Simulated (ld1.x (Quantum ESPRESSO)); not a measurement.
**An ultrasoft potential for Tc, from input to tests**

Do these settings give a usable potential? It is generated, then checked for transferability, scattering, ghosts and hardness.

Program: ld1.x (Quantum ESPRESSO) 7.5. Reference atom: PBEsol, scalar-relativistic, spherical and spin-unpolarised. All values are calculated.

## Step 1: Starting point

Typed settings, in words:

* element: technetium (Tc, Z = 43)
* type: ultrasoft
* frozen core: [Ar] 3d10
* valence charge: 15
* reference configuration: 4s2 4p6 4d5 5s1.5 5p0.5
* partial waves: 4s (bound): rcut 1.70, rcutus 1.80 bohr; 5s (bound): rcut 1.70, rcutus 1.80 bohr; 4p (bound): rcut 1.55, rcutus 1.75 bohr; 5p (bound): rcut 1.55, rcutus 1.75 bohr; 4d (bound): rcut 1.15, rcutus 1.35 bohr; 4d channel at 1.1 Ry: rcut 1.15, rcutus 1.35 bohr
* local potential: all-electron potential smoothed inside 1.25 bohr (lloc = -2)
* core correction: not asked for
* augmentation charge: PSQ, inside the norm-conserving radii

## Step 2: Generation

Contents of Tc.in:

```
 &input
   title='Tc', zed=43., rel=1, dft='PBESOL', iswitch=3,
   config='[Kr] 4d5 5s1.5 5p0.5',
   nld=3, rlderiv=1.95, eminld=-7.0, emaxld=5.0, deld=0.02
 /
 &inputp
   pseudotype=3, tm=.true., lloc=-2, rcloc=1.25,
   nlcc=.false.,
   which_augfun='PSQ', rmatch_augfun_nc=.true.,
   file_pseudopw='Tc.UPF', file_wfcaegen='ae.wfc', file_wfcncgen='nc.wfc', file_beta='beta', file_chi='chi', file_wfcusgen='us.wfc'
 /
6
4S  1  0   2.00   0.00  1.70  1.80  0.0
5S  2  0   1.50   0.00  1.70  1.80  0.0
4P  2  1   6.00   0.00  1.55  1.75  0.0
5P  3  1   0.50   0.00  1.55  1.75  0.0
4D  3  2   5.00   0.00  1.15  1.35  0.0
4D  3  2   0.00   1.10  1.15  1.35  0.0
 &test
   configts(1)='4s2 4p6 4d5 5s1.5 5p0.5'
 /
```

On the command line:

```sh
$ ld1.x < Tc.in > Tc.out
```

The output, Tc.out (without the banner and most projector matrices):

```text
     Program LD1 v.7.5
     --------------------------- All-electron run ----------------------------

     Tc
     scalar relativistic calculation

     atomic number is 43.00
     dft =PBESOL   lsd =0 sic =0 latt =0  beta=0.20 tr2=1.0E-14
     Exchange-correlation= PBESOL
                           (   1   4  10   8   0   0   0)
     mesh =1231 r(mesh) = 100.86670 a.u. xmin = -7.00 dx = 0.01250
     1 Ry =  13.60569312 eV, c = 137.03599908

     n l     nl                  e(Ry)          e(Ha)          e(eV)
     1 0     1S 1( 2.00)     -1532.9422      -766.4711    -20856.7417
     2 0     2S 1( 2.00)      -218.7690      -109.3845     -2976.5040
     2 1     2P 1( 6.00)      -195.8404       -97.9202     -2664.5443
     3 0     3S 1( 2.00)       -38.1330       -19.0665      -518.8253
     3 1     3P 1( 6.00)       -30.6079       -15.3040      -416.4420
     4 0     4S 1( 2.00)        -5.4443        -2.7222       -74.0739
     4 1     4P 1( 6.00)        -3.3853        -1.6927       -46.0600
     3 2     3D 1(10.00)       -18.4208        -9.2104      -250.6282
     4 2     4D 1( 5.00)        -0.5425        -0.2712        -7.3804
     5 0     5S 1( 1.50)        -0.4091        -0.2045        -5.5659
     5 1     5P 1( 0.50)        -0.1295        -0.0648        -1.7621

     final scf error:  3.3E-15 reached in  30 iterations

     Etot =   -8566.551031 Ry,   -4283.275516 Ha, -116553.864453 eV

     Ekin =    8844.976491 Ry,    4422.488246 Ha,  120342.035817 eV
     Encl =  -20648.098522 Ry,  -10324.049261 Ha, -280931.692058 eV
     Eh   =    3488.373865 Ry,    1744.186932 Ha,   47461.744302 eV
     Exc  =    -251.802865 Ry,    -125.901433 Ha,   -3425.952513 eV

     normalization and overlap integrals

     s(1S/1S) =  1.000000  <r> =   0.0343  <r2> =    0.0016  r(max) =   0.0224
     s(2S/2S) =  1.000000  <r> =   0.1497  <r2> =    0.0264  r(max) =   0.1257
     s(2P/2P) =  1.000000  <r> =   0.1304  <r2> =    0.0208  r(max) =   0.1004
     s(3S/3S) =  1.000000  <r> =   0.4157  <r2> =    0.1979  r(max) =   0.3730
     s(3P/3P) =  1.000000  <r> =   0.4166  <r2> =    0.2019  r(max) =   0.3638
     s(4S/4S) =  1.000000  <r> =   1.0573  <r2> =    1.2673  r(max) =   0.9525
     s(4P/4P) =  1.000000  <r> =   1.1722  <r2> =    1.5755  r(max) =   1.0266
     s(3D/3D) =  1.000000  <r> =   0.3991  <r2> =    0.1912  r(max) =   0.3131
     s(4D/4D) =  1.000000  <r> =   1.7120  <r2> =    3.6008  r(max) =   1.2697
     s(5S/5S) =  1.000000  <r> =   3.2465  <r2> =   12.0850  r(max) =   2.7218
     s(5P/5P) =  1.000000  <r> =   4.5951  <r2> =   24.8911  r(max) =   3.5834

     ------------------------ End of All-electron run ------------------------

     --------------------- Generating US pseudopotential ---------------------

      Generating local potential from pseudized AE potential:
      Matching radius rcloc =   1.2500
      Enforcing V''(0)=0 (lloc=-2)

      Local pseudo, rcloc= 1.238 Estimated cut-off energy=    20.36 Ry
      Wfc-us  4S rcutus= 1.802  Estimated cut-off energy=    17.17 Ry
      Wfc-us  5S rcutus= 1.802  Estimated cut-off energy=    34.96 Ry
      Wfc-us  4P rcutus= 1.757  Estimated cut-off energy=    27.32 Ry
      Wfc-us  5P rcutus= 1.757  Estimated cut-off energy=    49.66 Ry
      Wfc-us  4D rcutus= 1.335  Estimated cut-off energy=    62.55 Ry
      Wfc-us  4D rcutus= 1.335  Estimated cut-off energy=    66.24 Ry

     Q pseudized with Bessel functions
     Expected ecutrho=     306.0463 due to l1=  2   l2=  2

     ------------------- End of pseudopotential generation -------------------

     [... the all-electron block is printed once more ...]


     Computing logarithmic derivative in   1.95437
     Computing logarithmic derivative in   1.95437
     Computing the partial wave expansion
     R is outside the sphere for l=    0 j= 0.00
     R is outside the sphere for l=    0 j= 0.00
     R is outside the sphere for l=    1 j= 0.00
     R is outside the sphere for l=    1 j= 0.00
     R is outside the sphere for l=    2 j= 0.00
     R is outside the sphere for l=    2 j= 0.00

     ---------------------- Testing the pseudopotential ----------------------

     Tc
     scalar relativistic calculation

     atomic number is 43.00   valence charge is 15.00
     dft =PBESOL   lsd =0 sic =0 latt =0  beta=0.20 tr2=1.0E-14
     mesh =1231 r(mesh) = 100.86670 xmin = -7.00 dx = 0.01250

     n l     nl             e AE (Ry)        e PS (Ry)    De AE-PS (Ry)
     1 0     4S   1( 2.00)       -5.44433       -5.44428       -0.00005
     2 1     4P   1( 6.00)       -3.38535       -3.38531       -0.00004
     3 2     4D   1( 5.00)       -0.54245       -0.54243       -0.00003
     2 0     5S   1( 1.50)       -0.40909       -0.40908       -0.00001
     3 1     5P   1( 0.50)       -0.12951       -0.12951       -0.00000

     eps = 3.5E-15  iter = 99

     Etot =   -8566.551031 Ry,   -4283.275516 Ha, -116553.864453 eV
     Etotps =  -162.139281 Ry,     -81.069640 Ha,   -2206.017299 eV

     Ekin =      58.156767 Ry,      29.078383 Ha,     791.263121 eV
     Encl =    -342.758836 Ry,    -171.379418 Ha,   -4663.471535 eV
     Ehrt =     132.734543 Ry,      66.367271 Ha,    1805.945454 eV
     Ecxc =     -16.831551 Ry,      -8.415776 Ha,    -229.004922 eV
     Epseu=       6.559797 Ry,       3.279898 Ha,      89.250582 eV

     ---------------------- End of pseudopotential test ----------------------
```

It took 3.3 s on 1 thread of Neoverse-V1, shared host. This counts the later configuration tests of the new file too.

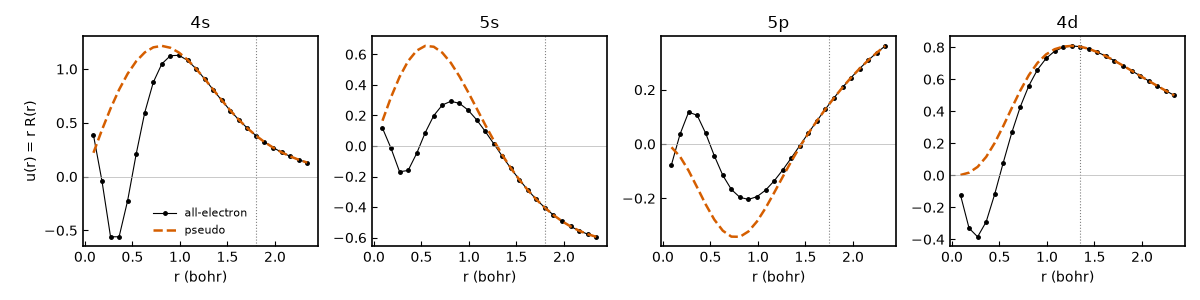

Bound waves of the atom and their pseudo partners (4s, 5s, 5p, 4d), with the matching radii dotted. The curves join 26 sampled radii, too few to resolve the innermost nodes.

## Step 3: Transferability test

Contents of Tc.test.in:

```
 &input
   title='Tc', zed=43., rel=1, dft='PBESOL', iswitch=2,
   config='[Kr] 4d5 5s1.5 5p0.5'
 /
 &test
   file_pseudo='Tc.UPF', nconf=8,
   configts(1)='4s2 4p6 4d5 5s1.5 5p0.5',
   configts(2)='4s2 4p6 4d5 5s2 5p0',
   configts(3)='4s2 4p6 4d5 5s1 5p0',
   configts(4)='4s2 4p6 4d5 5s0 5p0',
   configts(5)='4s2 4p6 4d4 5s2 5p0',
   configts(6)='4s2 4p6 4d3 5s0 5p0',
   configts(7)='4s1 4p6 4d5 5s2 5p0',
   configts(8)='4s2 4p6 4d6 5s0 5p0'
 /
```

On the command line:

```sh
$ ld1.x < Tc.test.in > Tc.test.out
```

Tc.test.out, the pseudopotential blocks, each with the warnings that came before it:

```text
     ---------------------- Testing the pseudopotential ----------------------

     Tc
     scalar relativistic calculation

     atomic number is 43.00   valence charge is 15.00
     dft =PBESOL   lsd =0 sic =0 latt =0  beta=0.20 tr2=1.0E-14
     mesh =1231 r(mesh) = 100.86670 xmin = -7.00 dx = 0.01250

     n l     nl             e AE (Ry)        e PS (Ry)    De AE-PS (Ry)
     1 0     4S   1( 2.00)       -5.44433       -5.44428       -0.00005
     2 1     4P   1( 6.00)       -3.38535       -3.38531       -0.00004
     3 2     4D   1( 5.00)       -0.54245       -0.54243       -0.00003
     2 0     5S   1( 1.50)       -0.40909       -0.40908       -0.00001
     3 1     5P   1( 0.50)       -0.12951       -0.12951       -0.00000

     eps = 8.3E-15  iter = 52

     Etot =   -8566.551031 Ry,   -4283.275516 Ha, -116553.864453 eV
     Etotps =  -162.139281 Ry,     -81.069640 Ha,   -2206.017299 eV

     Ekin =      58.156767 Ry,      29.078383 Ha,     791.263121 eV
     Encl =    -342.758836 Ry,    -171.379418 Ha,   -4663.471535 eV
     Ehrt =     132.734543 Ry,      66.367271 Ha,    1805.945454 eV
     Ecxc =     -16.831551 Ry,      -8.415776 Ha,    -229.004922 eV
     Epseu=       6.559797 Ry,       3.279898 Ha,      89.250582 eV

     ---------------------- End of pseudopotential test ----------------------

     ---------------------- Testing the pseudopotential ----------------------

     Tc
     scalar relativistic calculation

     atomic number is 43.00   valence charge is 15.00
     dft =PBESOL   lsd =0 sic =0 latt =0  beta=0.20 tr2=1.0E-14
     mesh =1231 r(mesh) = 100.86670 xmin = -7.00 dx = 0.01250

     n l     nl             e AE (Ry)        e PS (Ry)    De AE-PS (Ry)
     1 0     4S   1( 2.00)       -5.38861       -5.38558       -0.00303
     2 1     4P   1( 6.00)       -3.32950       -3.32852       -0.00097
     3 2     4D   1( 5.00)       -0.49027       -0.49060        0.00033
     2 0     5S   1( 2.00)       -0.37346       -0.37315       -0.00032
     3 1     5P   1( 0.00)       -0.10128       -0.10167        0.00039

     eps = 7.9E-15  iter = 48

     Etot =   -8566.688916 Ry,   -4283.344458 Ha, -116555.740469 eV
     Etotps =  -162.276964 Ry,     -81.138482 Ha,   -2207.890578 eV
     dEtot_ae =      -0.137885 Ry
     dEtot_ps =      -0.137683 Ry,   Delta E=      -0.000201 Ry

     Ekin =      58.152064 Ry,      29.076032 Ha,     791.199142 eV
     Encl =    -343.647144 Ry,    -171.823572 Ha,   -4675.557585 eV
     Ehrt =     133.539869 Ry,      66.769935 Ha,    1816.902478 eV
     Ecxc =     -16.884974 Ry,      -8.442487 Ha,    -229.731769 eV
     Epseu=       6.563220 Ry,       3.281610 Ha,      89.297156 eV

     ---------------------- End of pseudopotential test ----------------------

     ---------------------- Testing the pseudopotential ----------------------

     Tc
     scalar relativistic calculation

     atomic number is 43.00   valence charge is 15.00
     dft =PBESOL   lsd =0 sic =0 latt =0  beta=0.20 tr2=1.0E-14
     mesh =1231 r(mesh) = 100.86670 xmin = -7.00 dx = 0.01250

     n l     nl             e AE (Ry)        e PS (Ry)    De AE-PS (Ry)
     1 0     4S   1( 2.00)       -5.94560       -5.94676        0.00117
     2 1     4P   1( 6.00)       -3.88753       -3.88805        0.00051
     3 2     4D   1( 5.00)       -1.03749       -1.03752        0.00003
     2 0     5S   1( 1.00)       -0.84008       -0.84023        0.00015
     3 1     5P   1( 0.00)       -0.50251       -0.50236       -0.00015

     eps = 6.8E-15  iter = 32

     Etot =   -8566.086543 Ry,   -4283.043271 Ha, -116547.544766 eV
     Etotps =  -161.674722 Ry,     -80.837361 Ha,   -2199.696651 eV
     dEtot_ae =       0.464488 Ry
     dEtot_ps =       0.464559 Ry,   Delta E=      -0.000071 Ry

     Ekin =      57.561177 Ry,      28.780588 Ha,     783.159705 eV
     Encl =    -335.245119 Ry,    -167.622560 Ha,   -4561.242212 eV
     Ehrt =     125.513547 Ry,      62.756774 Ha,    1707.698808 eV
     Ecxc =     -16.532520 Ry,      -8.266260 Ha,    -224.936400 eV
     Epseu=       7.028194 Ry,       3.514097 Ha,      95.623447 eV

     ---------------------- End of pseudopotential test ----------------------

     ---------------------- Testing the pseudopotential ----------------------

     Tc
     scalar relativistic calculation

     atomic number is 43.00   valence charge is 15.00
     dft =PBESOL   lsd =0 sic =0 latt =0  beta=0.20 tr2=1.0E-14
     mesh =1231 r(mesh) = 100.86670 xmin = -7.00 dx = 0.01250

     n l     nl             e AE (Ry)        e PS (Ry)    De AE-PS (Ry)
     1 0     4S   1( 2.00)       -6.58101       -6.59186        0.01085  !
     2 1     4P   1( 6.00)       -4.52292       -4.52828        0.00536  !
     3 2     4D   1( 5.00)       -1.65310       -1.65467        0.00157
     2 0     5S   1( 0.00)       -1.34717       -1.35000        0.00283
     3 1     5P   1( 0.00)       -0.95185       -0.95082       -0.00104

     eps = 8.8E-15  iter = 39

     Etot =   -8564.995815 Ry,   -4282.497908 Ha, -116532.704661 eV
     Etotps =  -160.582709 Ry,     -80.291355 Ha,   -2184.839060 eV
     dEtot_ae =       1.555216 Ry
     dEtot_ps =       1.556572 Ry,   Delta E=      -0.001356 Ry

     Ekin =      56.400263 Ry,      28.200131 Ha,     767.364666 eV
     Encl =    -325.540094 Ry,    -162.770047 Ha,   -4429.198622 eV
     Ehrt =     116.923033 Ry,      58.461516 Ha,    1590.818902 eV
     Ecxc =     -16.166354 Ry,      -8.083177 Ha,    -219.954452 eV
     Epseu=       7.800444 Ry,       3.900222 Ha,     106.130445 eV

     ---------------------- End of pseudopotential test ----------------------

     ---------------------- Testing the pseudopotential ----------------------

     Tc
     scalar relativistic calculation

     atomic number is 43.00   valence charge is 15.00
     dft =PBESOL   lsd =0 sic =0 latt =0  beta=0.20 tr2=1.0E-14
     mesh =1231 r(mesh) = 100.86670 xmin = -7.00 dx = 0.01250

     n l     nl             e AE (Ry)        e PS (Ry)    De AE-PS (Ry)
     1 0     4S   1( 2.00)       -6.22872       -6.21916       -0.00956  !
     2 1     4P   1( 6.00)       -4.15563       -4.15132       -0.00430
     3 2     4D   1( 4.00)       -1.24756       -1.24727       -0.00030
     2 0     5S   1( 2.00)       -0.93407       -0.93266       -0.00141
     3 1     5P   1( 0.00)       -0.56737       -0.56874        0.00136

     eps = 9.9E-15  iter =195

     Etot =   -8565.832361 Ry,   -4282.916181 Ha, -116544.086449 eV
     Etotps =  -161.420242 Ry,     -80.710121 Ha,   -2196.234275 eV
     dEtot_ae =       0.718670 Ry
     dEtot_ps =       0.719039 Ry,   Delta E=      -0.000369 Ry

     Ekin =      57.664754 Ry,      28.832377 Ha,     784.568946 eV
     Encl =    -330.831703 Ry,    -165.415851 Ha,   -4501.194624 eV
     Ehrt =     122.183427 Ry,      61.091714 Ha,    1662.390219 eV
     Ecxc =     -16.117943 Ry,      -8.058971 Ha,    -219.295780 eV
     Epseu=       5.681222 Ry,       2.840611 Ha,      77.296965 eV

     ---------------------- End of pseudopotential test ----------------------

     Warning: convergence not achieved
     ---------------------- Testing the pseudopotential ----------------------

     Tc
     scalar relativistic calculation

     atomic number is 43.00   valence charge is 15.00
     dft =PBESOL   lsd =0 sic =0 latt =0  beta=0.20 tr2=1.0E-14
     mesh =1231 r(mesh) = 100.86670 xmin = -7.00 dx = 0.01250

     n l     nl             e AE (Ry)        e PS (Ry)    De AE-PS (Ry)
     1 0     4S   1( 2.00)       -8.75301       -8.77341        0.02040  !
     2 1     4P   1( 6.00)       -6.65066       -6.65825        0.00759  !
     3 2     4D   1( 3.00)       -3.60827       -3.61106        0.00280
     2 0     5S   1( 0.00)       -2.78022       -2.80001        0.01978  !
     3 1     5P   1( 0.00)       -2.23619       -2.22947       -0.00672  !

     eps = 2.5E-13  iter =201

     Etot =   -8559.799460 Ry,   -4279.899730 Ha, -116462.004645 eV
     Etotps =  -155.381458 Ry,     -77.690729 Ha,   -2114.072436 eV
     dEtot_ae =       6.751571 Ry
     dEtot_ps =       6.757823 Ry,   Delta E=      -0.006251 Ry

     Ekin =      52.197248 Ry,      26.098624 Ha,     710.179738 eV
     Encl =    -291.592623 Ry,    -145.796312 Ha,   -3967.319749 eV
     Ehrt =      91.399258 Ry,      45.699629 Ha,    1243.550262 eV
     Ecxc =     -14.193596 Ry,      -7.096798 Ha,    -193.113714 eV
     Epseu=       6.808255 Ry,       3.404127 Ha,      92.631027 eV

     ---------------------- End of pseudopotential test ----------------------

     ---------------------- Testing the pseudopotential ----------------------

     Tc
     scalar relativistic calculation

     atomic number is 43.00   valence charge is 15.00
     dft =PBESOL   lsd =0 sic =0 latt =0  beta=0.20 tr2=1.0E-14
     mesh =1231 r(mesh) = 100.86670 xmin = -7.00 dx = 0.01250

     n l     nl             e AE (Ry)        e PS (Ry)    De AE-PS (Ry)
     1 0     4S   1( 1.00)       -6.38709       -6.38770        0.00061
     2 1     4P   1( 6.00)       -4.29504       -4.28746       -0.00758  !
     3 2     4D   1( 5.00)       -1.33610       -1.32920       -0.00689  !
     2 0     5S   1( 2.00)       -0.94880       -0.95387        0.00507  !
     3 1     5P   1( 0.00)       -0.57350       -0.56858       -0.00492

     eps = 7.8E-15  iter = 44

     Etot =   -8560.817454 Ry,   -4280.408727 Ha, -116475.855154 eV
     Etotps =  -156.404461 Ry,     -78.202230 Ha,   -2127.991098 eV
     dEtot_ae =       5.733578 Ry
     dEtot_ps =       5.734820 Ry,   Delta E=      -0.001242 Ry

     Ekin =      63.485354 Ry,      31.742677 Ha,     863.762241 eV
     Encl =    -327.168731 Ry,    -163.584365 Ha,   -4451.357353 eV
     Ehrt =     120.635109 Ry,      60.317554 Ha,    1641.324273 eV
     Ecxc =     -15.901538 Ry,      -7.950769 Ha,    -216.351442 eV
     Epseu=       2.545345 Ry,       1.272673 Ha,      34.631184 eV

     ---------------------- End of pseudopotential test ----------------------

     ---------------------- Testing the pseudopotential ----------------------

     Tc
     scalar relativistic calculation

     atomic number is 43.00   valence charge is 15.00
     dft =PBESOL   lsd =0 sic =0 latt =0  beta=0.20 tr2=1.0E-14
     mesh =1231 r(mesh) = 100.86670 xmin = -7.00 dx = 0.01250

     n l     nl             e AE (Ry)        e PS (Ry)    De AE-PS (Ry)
     1 0     4S   1( 2.00)       -5.68586       -5.69380        0.00794  !
     2 1     4P   1( 6.00)       -3.64031       -3.64459        0.00428
     3 2     4D   1( 6.00)       -0.84457       -0.84539        0.00083
     2 0     5S   1( 0.00)       -0.74601       -0.74658        0.00057
     3 1     5P   1( 0.00)       -0.43558       -0.43504       -0.00053

     eps = 9.6E-15  iter = 41

     Etot =   -8566.233230 Ry,   -4283.116615 Ha, -116549.540542 eV
     Etotps =  -161.821353 Ry,     -80.910677 Ha,   -2201.691676 eV
     dEtot_ae =       0.317802 Ry
     dEtot_ps =       0.317927 Ry,   Delta E=      -0.000126 Ry

     Ekin =      57.713073 Ry,      28.856536 Ha,     785.226359 eV
     Encl =    -339.260619 Ry,    -169.630310 Ha,   -4615.875876 eV
     Ehrt =     128.701636 Ry,      64.350818 Ha,    1751.074964 eV
     Ecxc =     -16.924763 Ry,      -8.462381 Ha,    -230.273127 eV
     Epseu=       7.949320 Ry,       3.974660 Ha,     108.156004 eV

     ---------------------- End of pseudopotential test ----------------------
```

Excitation and ionisation energies from 4s2 4p6 4d5 5s1.5 5p0.5, with the error of the potential. A star marks tests that logged a warning.

```csv
valence configuration,charge,ΔE all-electron (eV),error AE − PS (meV)
4s2 4p6 4d5 5s2 5p0,0,-1.876,-2.7
4s2 4p6 4d5 5s1 5p0,+1,6.320,-1.0
4s2 4p6 4d5 5s0 5p0,+2,21.160,-18
4s2 4p6 4d4 5s2 5p0,+1,9.778,-5.0
4s2 4p6 4d3 5s0 5p0 *,+4,91.860,-85
4s1 4p6 4d5 5s2 5p0,+1,78.009,-17
4s2 4p6 4d6 5s0 5p0,+1,4.324,-1.7
```

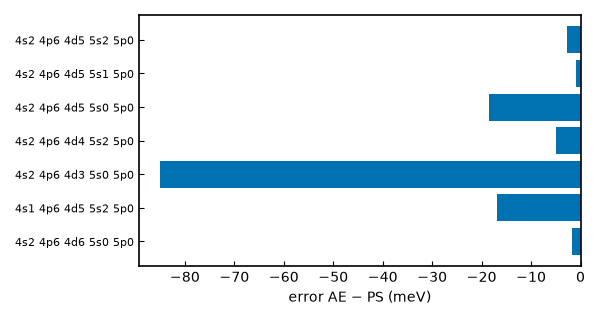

Error of the potential in each test configuration.

## Step 4: Logarithmic derivatives

Taken from the files of the generation run. The phase is arctan(r·u′/u) with u = r·R, unwrapped, with energies in Ry. A pole is an energy at which the radial function vanishes at the test radius. The pseudo phase is shifted by a multiple of π to meet the all-electron one at the reference energy. Levels narrower than the energy grid can be missing from the poles. Left out: d, where the overlap operator is not positive , so their phases aren't trusted. The last column is the largest difference on the grid between −1 and +1 Ry.

| channel | radius (bohr) | reference (Ry) | poles AE | poles PS | window around the reference with phases within 0.05 rad (Ry) | largest difference near zero (rad) |
| --- | --- | --- | --- | --- | --- | --- |
| s | 1.95 | -0.41 | -5.09 | -5.09 | the whole range | 0.004 |
| p | 1.95 | -0.13 | -2.77 | -2.77 | the whole range | 0.000 |

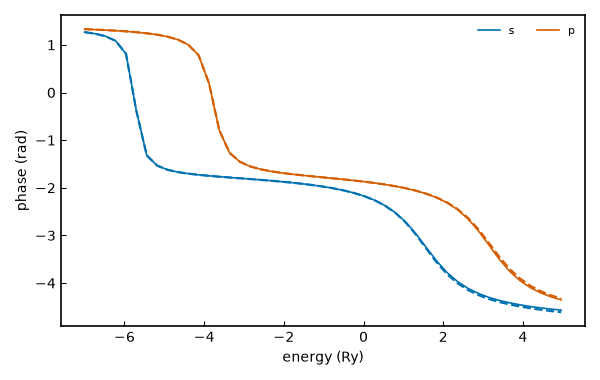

Phases by channel: all-electron solid, pseudo dashed.

## Step 5: Plane-wave convergence, by spherical Bessel functions

This step uses the generator's waves and projectors in a separate script. Basis: spherical Bessel functions vanishing at 20 bohr, q² up to the cutoff; potential fixed at the reference.

No cutoffs are read. The overlap operator is not positive in d (lowest eigenvalue -3599.677), so the test is not defined there. The ghost test is not conclusive.

## Step 6: Outcome

```
                                                quantity                                                          value
                                                 cutoffs                                                 not determined
                                            bound ghosts                                                 not determined
                            largest test error (AE − PS)  -85 meV, for 4s2 4p6 4d3 5s0 5p0 (this test logged a warning)
largest phase difference near zero energy, channels read                                                      0.004 rad
         lowest eigenvalue of the overlap (Bessel basis)                                                  -3599.677 (d)
               density cutoff estimated by the generator                                                         306 Ry
```

**Reading.** The overlap operator is not positive definite in d, so a plane-wave run would break down once the basis is large enough. By total energies transferability is fair: the largest error is 85 meV on 91.9 eV, for 4s2 4p6 4d3 5s0 5p0. That test lies far up in energy; among those under 40 eV, nearer to bonding, the largest error is 18 meV. No cutoffs are read. Ghosts could not be judged. Near zero energy the phases of the channels with partial waves that could be evaluated agree within 0.004 rad. All of this concerns the isolated atom, not yet a solid.
